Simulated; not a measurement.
**ThAu$_{2}$: single-point calculation**

- system: ThAu$_{2}$ (3 atoms in the cell)
- method: DFT, r2SCAN, plane waves, PAW, no spin polarisation

The structure was built on a prototype by a generator; it need not be a known phase. Figures and captions count atoms from 1; the log counts them from 0 in places.

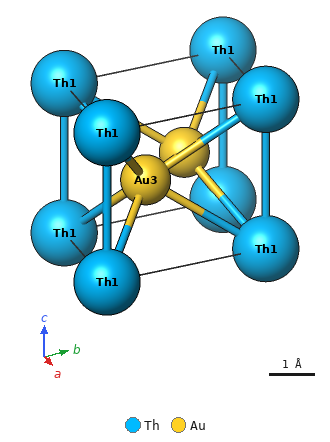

The input geometry (ball-and-stick view of the cell of the calculation, seen slightly off an axis; atoms are numbered from 1 in the order of the input).

Results in brief:

```tsv
quantity	value
outcome	converged
space group (tolerance 0.01 Å)	P6/mmm (191)
electrons treated	50
free energy	−39573.9097 eV
Fermi energy	17.901 eV
pressure	0.13 GPa
largest force (length of the vector)	under 0.001 eV/Å
hardware	4 threads of AMD EPYC (Zen 3), 32 GiB of memory available, shared host
wall time	4.4 s (CPU time 16 s)
peak memory	0.65 GiB
```

Notes:

Settings chosen away from the usual ones: scf.occupations.method = "gaussian", scf.occupations.width = 0.1, scf.mixing.preconditioner = "resta". Spin–orbit coupling is left out, which matters for Au and Th.

Input file:
```yaml
crystal:
  lattice:
    - [4.773755261926, 2.886767133976e-11, 0.0]
    - [-2.386877630988, 4.134193328263, 0.0]
    - [0.0, 0.0, 3.4542739439]
  atoms:
    - { symbol: Th, position: [0.0, 0.0, 0.0] }
    - { symbol: Au, position: [0.3333333333333, 0.6666666666667, 0.5] }
    - { symbol: Au, position: [0.6666666666667, 0.3333333333333, 0.5] }
basis:
  ecutwfc: 500
  ecutrho_ratio: 4
kpoints:
  mp_grid: { grid: [8, 8, 10] }
hamiltonian:
  xc: r2scan
scf:
  occupations: { method: gaussian, width: 0.1 }
  mixing: { preconditioner: resta }
output:
  forces: true
  stress: true
  write_density: true
  write_potential: true
  elf: true
  volumetric_format: npy
```

Command:
```bash
dft run input.yaml --threads 4 --pin off --max-ram 8192MiB --backend cpu --events-out ev --progress --plain --runs-dir out
```

Log:
```
Engine: dft, x86_64-unknown-linux-gnu
Pseudopotentials: kind: paw
Pseudopotential: Th, paw, valence charge 12, recommended cutoff 500 eV (meta_gga), Th.paw
Pseudopotential: Au, paw, valence charge 19, recommended cutoff 500 eV (meta_gga), Au.paw
Functional definition: r2SCAN
  parameter k0 = 0.174
  parameter k1 = 0.065
  parameter a1 = 4.9479
  exchange = r2scan_x(k0 = k0, k1 = k1, a1 = a1)
  correlation = r2scan_c
Crystal: 3 atoms, lattice volume = 68.172 Å³
Basis set: ecut = 500 eV, 1747 PW (Γ), exchange–correlation on 144×144×108 points (64 copies of the dense FFT grid, shifted against one another)
Bands: 30, of which v1, the nominal top of the filled ones, is band 25 counted from 1 (24 counted from 0)
Symmetry: 24 space group operations
Space group: P6/mmm (ITA 191), of the structure as read, at distance tolerance 4.1e-5 Å
k-points: 60 of 640
Non-local potential: Th, projectors of the file, l = 0: 3, l = 1: 2, l = 2: 2, l = 3: 3
Non-local potential: Au, projectors of the file, l = 0: 3, l = 1: 2, l = 2: 2, l = 3: 1
PAW form: soft (Blöchl's): semilocal exchange-correlation on the pseudo side does not see the compensation charge
PAW frozen core: Th, regenerated for the run's functional (the file was generated under x = pbe(κ = 0.804, μ = 0.2195149727645171), c = pbe(β = 0.06672455060314922))
PAW frozen core: Au, regenerated for the run's functional (the file was generated under x = pbe(κ = 0.804, μ = 0.2195149727645171), c = pbe(β = 0.06672455060314922))
PAW one-centre angular grid: Th, 974 points (default); XC on 160 Gauss nodes
PAW one-centre angular grid: Au, 590 points (default); XC on 160 Gauss nodes
Initial density: superposition of atomic densities (neutral atoms: chi_scale 0, normalization atom), corrected by the library's trained network
Initial wavefunctions: pseudopotential atomic-orbital guess
Functional: x = r2scan, c = r2scan; τ floored in thin density (d = 2e-4 eV/Å³)
SCF iter   1: F=—  HF=-39573.909294 eV  |F-HF|=—  |Δ(HF+E_count)|=         —  Δρ=1.50e-2  dr2=3.52e-1  dr2_τ=4.39e-2  ethr=1.77e-3  ⟨swp⟩=4.5  Hψ=6053  notcnv=0
preconditioner: resta → none: no Penn estimate of ε∞ (the spectrum reads as a metal's), so the residual is mixed unfiltered; type scf.mixing.eps_inf to filter at a value of your own  [metal: Δε(μ)=0.019 eV  Ē_g=9.145 eV  σ=0.100 eV  W_gap=0.11  ℏωp=25.4 eV]
SCF iter   2: F=—  HF=-39573.982604 eV  |F-HF|=—  |Δ(HF+E_count)|=   7.33e-2  Δρ=1.65e-2  dr2=3.71e-1  dr2_τ=4.30e-2  ethr=7.04e-4  ⟨swp⟩=3.0  Hψ=3715  notcnv=0  defer=35
SCF iter   3: F=—  HF=-39573.907560 eV  |F-HF|=—  |Δ(HF+E_count)|=   7.50e-2  Δρ=2.91e-3  dr2=5.36e-3  dr2_τ=1.71e-4  ethr=7.04e-4  ⟨swp⟩=2.8  Hψ=2939  notcnv=0  defer=34
SCF iter   4: F=—  HF=-39573.911057 eV  |F-HF|=—  |Δ(HF+E_count)|=   3.50e-3  Δρ=1.68e-3  dr2=6.09e-3  dr2_τ=1.07e-4  ethr=1.07e-5  ⟨swp⟩=2.0  Hψ=3289  notcnv=0  defer=33
SCF iter   5: F=—  HF=-39573.909799 eV  |F-HF|=—  |Δ(HF+E_count)|=   1.26e-3  Δρ=5.48e-4  dr2=5.12e-4  dr2_τ=2.22e-5  ethr=1.07e-5  ⟨swp⟩=2.1  Hψ=2424  notcnv=0  defer=33
SCF iter   6: F=—  HF=-39573.909725 eV  |F-HF|=—  |Δ(HF+E_count)|=   7.49e-5  Δρ=1.62e-4  dr2=4.30e-5  dr2_τ=7.88e-7  ethr=1.02e-6  ⟨swp⟩=2.0  Hψ=2424  notcnv=0  defer=33
SCF iter   7: F=—  HF=-39573.909718 eV  |F-HF|=—  |Δ(HF+E_count)|=   6.16e-6  Δρ=3.07e-5  dr2=1.60e-6  dr2_τ=4.63e-8  ethr=8.59e-8  ⟨swp⟩=2.0  Hψ=2735  notcnv=0  defer=33
SCF iter   8: F=-39573.909718 eV  HF=-39573.909718 eV  |F-HF|=2.63e-9  |Δ(HF+E_count)|=   2.03e-7  Δρ=5.36e-6  dr2=2.16e-8  dr2_τ=1.19e-9  ethr=2.00e-10  ⟨swp⟩=10.7  Hψ=13755  notcnv=0
SCF 1 converged in 8 iterations: F = -39573.909718 eV  dr2 = 2.16e-8
  greatest PAW one-centre occupation: 1.003 electrons in one spin orbital (limit 2), on the Au atom at site 2 (counted from 0), in its partial waves of l = 0
```

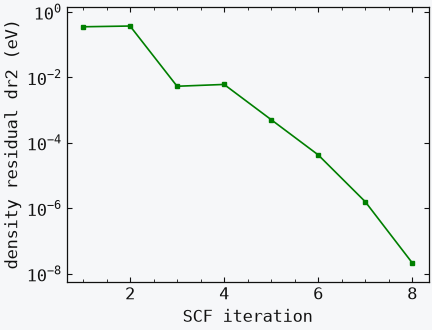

Convergence of the self-consistent field: density residual dr2 against the SCF iteration. The residual falls almost steadily, with no more than small rises.

```
SCF converged after 8 iterations
Free energy (F): -39573.909718 eV
Harris-Foulkes:  -39573.909718 eV  (|F-HF|=2.63e-9)
Internal energy: -39573.903334 eV  (E = F + TS)
E sigma→0 (E₀):  -39573.906526 eV
Entropy (-TS):   -0.006384 eV (-2.128 meV/atom)
Fermi energy:    17.900586 eV
--- Per-component energies (eV) ---
  E_band       = -557.638939
  E_kinetic    = 1434.669665
  E_local      = -4856.424070  (includes V_loc(G=0)·N_el)
  E_nonlocal   = 300.720657
  E_hartree    = 2056.369109
  E_xc         = -811.340894
  E_vxc        = -813.530646  (∫ρ·V_xc dr)
  E_paw        = -31533.765641  (= ΣΔE_a)
  E_vpaw       = -788.629774  (= ΣTr[D̂ρ^β])
  E_aug_tail   = 0.001428  (compensation charges beyond the density's cutoff)
  E_vtau       = 52.814382  (kinetic-family band-sum trace: ∫τ·v_τ [+ j·A + Jᵃ·Aᵃ] dr)
  E_ewald      = -6163.928739
  E_core_change = -0.204848  (= ΣΔE_core)
  E_smearing   = -0.006384  (= −TS)
  E_closure    = 0.000000  (closes the sum)
  Σ components = -39573.909718   (vs F -39573.909718, Δ=0.00e0)
--- Forces (eV/Å), atoms counted from 1 ---
  atom   1  Th    -0.00000000     0.00000000     0.00000000
  atom   2  Au    -0.00000000     0.00000000     0.00000000
  atom   3  Au    -0.00000000    -0.00000000     0.00000000
  max |Σ_I F_I| component: 9.25e-18 eV/Å
--- Stress (GPa, compression-positive) ---
        0.140688       0.000000       0.000000
       -0.000000       0.140688       0.000000
        0.000000       0.000000       0.103892
  P = ⅓ Tr σ = 0.1284 GPa (1.284 kbar)
--- Band table (eV; the first three rows and the last of 60) ---
  k-point 0: bands = ["-90.3416", "-90.3282", "-41.2342", "-41.2342", "-41.1470", "-41.1186", "-41.0912", "-41.0912", "-23.2204", "-0.7579", "-0.7579", "0.0308", "9.3970", "11.6100", "12.6278", "12.6278", "12.7253", "12.7253", "12.8977", "13.0530", "13.0530", "13.8167", "13.8167", "17.1664", "17.1664", "17.6498", "18.8652", "19.7079", "19.7079", "20.1805"]
  k-point 1: bands = ["-90.3416", "-90.3282", "-41.2341", "-41.2341", "-41.1482", "-41.1197", "-41.0911", "-41.0911", "-23.2088", "-0.7356", "-0.7356", "-0.1712", "9.6113", "11.7351", "12.5055", "12.5055", "12.7402", "12.7402", "12.9375", "12.9375", "13.0350", "13.8438", "13.8438", "17.3699", "17.3699", "17.9393", "18.8948", "19.7346", "19.7346", "20.0712"]
  k-point 2: bands = ["-90.3415", "-90.3281", "-41.2339", "-41.2339", "-41.1515", "-41.1227", "-41.0909", "-41.0909", "-23.1782", "-0.6763", "-0.6763", "-0.6597", "10.1588", "12.0794", "12.2393", "12.2393", "12.6724", "12.6724", "12.7577", "12.7577", "13.4171", "13.8758", "13.8758", "17.8709", "17.8709", "18.6685", "18.9810", "19.5371", "19.8059", "19.8059"]
  k-point 59: bands = ["-90.3356", "-90.3338", "-41.2474", "-41.1745", "-41.1495", "-41.1472", "-41.1431", "-41.0760", "-23.0950", "-1.6657", "-0.6145", "-0.5937", "11.4553", "11.6036", "11.6118", "11.9098", "12.8009", "13.0207", "13.5354", "13.6833", "13.8406", "14.7866", "14.9696", "15.0638", "17.6754", "17.9494", "18.8712", "19.8427", "20.0744", "20.1453"]
```

File v_z.tsv:
```
# z_ang	v_es[eV]	v_tot[eV]
# format = dft-planar-average/11
# xc	r2scan
# density_cutoff_ev	2000
# datasets	Th=:simpson_from_first_knot:soft:shift=0	Au=:simpson_from_first_knot:soft:shift=0
# lattice	4.773755262	0.000000000	0.000000000
# lattice	-2.386877631	4.134193328	0.000000000
# lattice	0.000000000	0.000000000	3.454273944
# sites	3
# site	90	0.000000000	0.000000000	0.000000000
# site	79	-0.000000000	2.756128886	1.727136972
# site	79	2.386877631	1.378064443	1.727136972
0.000000	6.341199e0	-5.304727e0
0.127936	6.572798e0	-4.609018e0
0.255872	7.248825e0	-3.952591e0
0.383808	8.310779e0	-2.952823e0
0.511744	9.620564e0	-1.617121e0
0.639680	1.093951e1	-6.023083e-1
0.767616	1.183011e1	1.910738e-2
0.895553	1.178918e1	-5.598904e-1
1.023489	1.078386e1	-2.076282e0
1.151425	9.276048e0	-4.310083e0
1.279361	7.770608e0	-6.448276e0
1.407297	6.563947e0	-8.301942e0
1.535233	5.764520e0	-9.475906e0
1.663169	5.376121e0	-1.020078e1
1.791105	5.376121e0	-1.020078e1
1.919041	5.764520e0	-9.475906e0
2.046977	6.563947e0	-8.301942e0
2.174913	7.770608e0	-6.448276e0
2.302849	9.276048e0	-4.310083e0
2.430785	1.078386e1	-2.076282e0
2.558721	1.178918e1	-5.598904e-1
2.686658	1.183011e1	1.910738e-2
2.814594	1.093951e1	-6.023083e-1
2.942530	9.620564e0	-1.617121e0
3.070466	8.310779e0	-2.952823e0
3.198402	7.248825e0	-3.952591e0
3.326338	6.572798e0	-4.609018e0
```

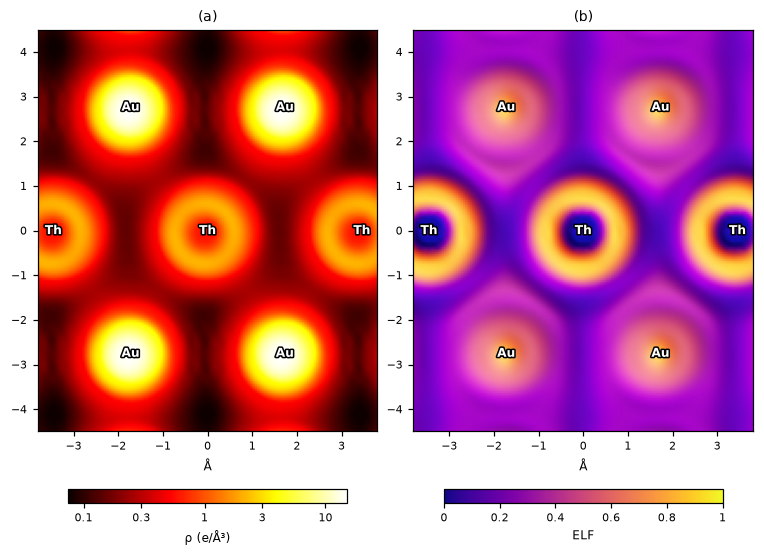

(a) valence pseudo-density; (b) ELF on the (110) plane of the conventional cell. The section cuts through Th and Au sites. Th–Au (3.25 Å): the density is about 0.2 e/Å³ at the midpoint; the ELF is about 0.20 at the midpoint (no localised pair between them). Th–Th (3.45 Å): ρ is about 0.13 e/Å³ halfway; the ELF is about 0.05 at the midpoint; no localised pair between them. Away from the nuclei the density in this plane falls to 0.07 e/Å³ at its lowest. The strong features right at Th and Au lie inside the PAW spheres (semicore, d or f shells) and say nothing about bonding. Core electrons are frozen (PAW), so the fields are smoothed inside the atomic spheres.

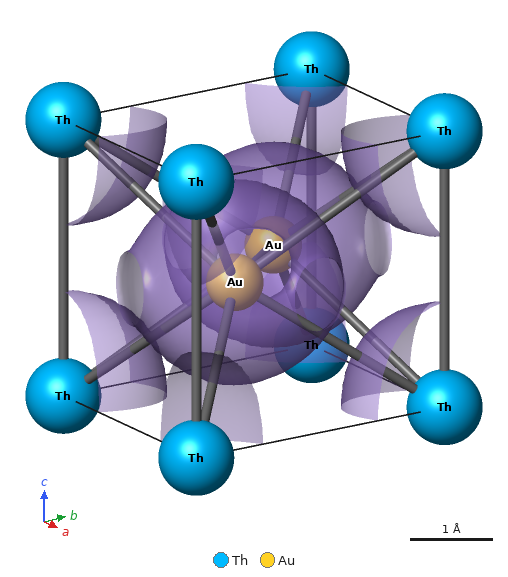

Isosurface of the valence charge density (pseudo) at 0.3 e/Å³ (purple), seen slightly off an axis. Sticks mark near contacts. The outline is the cell set on symmetry axes. At this value the density is joined into sheets; it holds about 85 % of the electrons treated as valence (semicore included). It is pinched off along the Th–Au (3.25 Å) and Th–Th (3.45 Å) contacts. On the grid the lowest density along these lines, outside the cores, is 0.37 e/Å³ (Au–Au, 2.76 Å), 0.2 e/Å³ (Th–Au, 3.25 Å) and 0.13 e/Å³ (Th–Th, 3.45 Å).
